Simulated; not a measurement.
# The crystal structure of LaN

LaN in the cubic space group Pm3̄m, a = 3.124 Å. Cell and atoms were relaxed with PBEsol.

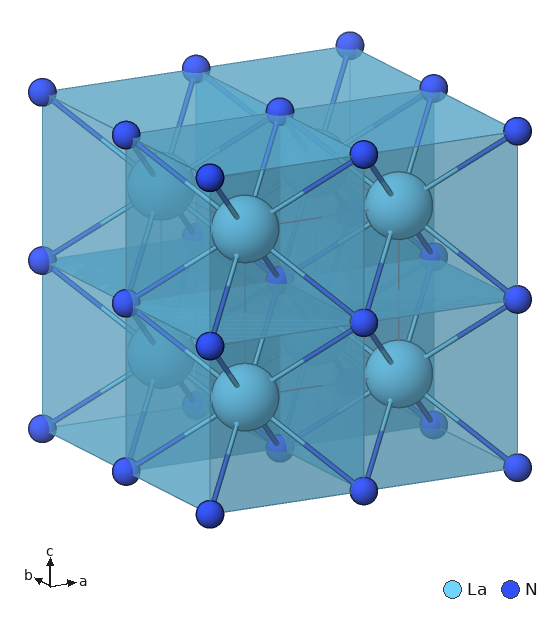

The La atoms sit inside the shaded polyhedra. The frame is the conventional cell. Atoms beyond the cell are drawn where they complete the neighbours of those inside.

Around each La lie eight N, at the corners of a regular cube, 2.71 Å away. The LaN₈ cubes share faces, edges and corners with one another. Each N is bound to eight La. Taken together, the bonds run through the whole crystal in three dimensions.

The conventional cell holds 1 formula unit in 30.5 Å³, which makes a density of 8.33 g/cm³. This arrangement was built for the calculation; it isn't taken from a measured crystal.

Run time: 4.7 s on 4 threads of Arm Neoverse N1, shared host (cell relaxation, PBEsol, LaN, 2 atoms, k-mesh 12×12×12, cutoff 420 eV).
